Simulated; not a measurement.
**Single-point calculation of InH**

System: InH.
Method: RPA (PBE)/def2-TZVPP, RKS, core potentials def2-TZVPP.

The geometry was optimised with wB97X-V/def2-SVP.

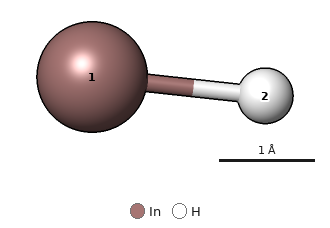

Fig. 1: The structure as given in the input (ball-and-stick view, seen at an oblique angle; atoms are numbered from 1 in the order of the input). Sticks mark near contacts. Bond lengths as drawn: H–In 1.85 Å.

Summary:

- outcome: converged
- total energy: −190.162800 hartree
- SCF energy: −190.714563 hartree
- correlation energy: −0.402805 hartree
- basis functions: 64
- SCF solution under orbital rotations: stable
- hardware: 1 thread of Arm Neoverse V1, 24 GiB of memory available, shared host
- wall time: 1.4 s
- peak memory: 0.12 GiB

The input:
```yaml
crystal:
  periodic: [false, false, false]
  atoms:
    - {symbol: In, position_ang: [0.859258, 0.914031, 0.321850]}
    - {symbol: H, position_ang: [0.319242, 2.294969, -0.780950]}
basis:
  gaussian:
    orbitals: def2-TZVPP
hamiltonian:
  xc: {name: PBE}
correlation:
  method: rpa
  frozen_orbitals: {H: 0, In: 4}
```

Launched with:
```bash
dft run job.yaml --threads 1 --pin off --max-ram 3480MiB --events-out events.jsonl --progress --plain --runs-dir runs
```

Output:
```
Functional definition: PBE
  name "PBE"
  parameter kappa = 0.804
  parameter beta = 0.06672455060314922
  exchange = pbe_x(kappa = kappa, mu = beta*pi^2/3)
  correlation = pbe_c(beta = beta)
562 factors; integrals over basis functions are off by at most 1.3e-3 eV
mean field evaluation 1: about -5188.5987 eV, gradient 1.6e1 eV
mean field evaluation 2: about -5188.5962 eV, gradient 1.6e1 eV
mean field evaluation 4: about -5189.5851 eV, gradient 3.3e0 eV
mean field evaluation 8: about -5189.6075 eV, gradient 1.4e-1 eV
mean field evaluation 16: about -5189.6076 eV, gradient 5.6e-6 eV
mean field -5189.60760025 eV, -190.7145616667 hartree, gradient 3.7e-6 eV, S^2 0.000000; 0 other end points of the search recorded, 0 dependent functions left out
4 core orbitals not correlated: weight in the atoms' cores, before any rotation towards them, 1.000 or more for the frozen orbitals, at most 0.000 for the correlated occupied ones
reference -5163.63253122 eV, -189.7599954866 hartree; 7, 7 occupied and 53, 53 virtual orbitals, 562 factors
Total energy: -5174.59341145 eV, -190.1628004053 hartree
```
